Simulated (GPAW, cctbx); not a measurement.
# Structure factors of TiO₂ by PBE, LDA, RPBE and r²SCAN

TiO₂ in the tetragonal space group I4₁/amd, with a = 3.809 Å and c = 9.703 Å. The same cell was run with PBE, LDA, RPBE and r²SCAN in GPAW, and the bars show how far three structure factors of the conventional cell lie from those by PBE. The cell and the atoms were relaxed with PBE first. Core electrons are frozen as in free atoms, for r²SCAN as in those by PBE.

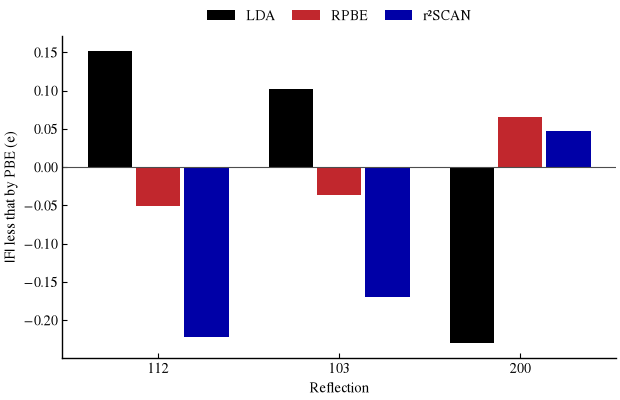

| functional | F(112) (e) | F(103) (e) | F(200) (e) |
| --- | --- | --- | --- |
| PBE | 23.294 | 20.382 | 94.728 |
| LDA | 23.446 | 20.484 | 94.498 |
| RPBE | 23.243 | 20.346 | 94.793 |
| r²SCAN | 23.072 | 20.212 | 94.775 |

The largest difference is −0.230 e, by LDA on 200. For comparison, bonding itself changes |F| of 200 by 1.242 e with PBE, so the choice of functional is a small correction to it.

Unless a measurement is named, the values are calculated.

What the underlying runs cost (TiO2), on shared hosts:

| program | run | level | atoms | k-mesh | cutoff | hardware | runs | wall time |
| --- | --- | --- | --- | --- | --- | --- | --- | --- |
| GPAW | SCF and density | PBE | 6 | 5×5×5 | 550 eV | 4 MPI ranks of Arm Neoverse V1 | 1 | 19 s |
| cctbx | structure factors | – | – | – | – | 1 thread of Arm Neoverse V1 | 4 | 0.3 to 0.41 s each |
| GPAW | SCF and density | LDA | 6 | 5×5×5 | 550 eV | 4 MPI ranks of Arm Neoverse V1 | 1 | 18 s |
| GPAW | SCF and density | RPBE | 6 | 5×5×5 | 550 eV | 4 MPI ranks of Arm Neoverse V1 | 1 | 19 s |
| GPAW | SCF and density | r2SCAN | 6 | 5×5×5 | 550 eV | 4 MPI ranks of Arm Neoverse V1 | 1 | 40 s |

Each time is that of one step. Some steps read the files of earlier runs, which need not all be listed here.
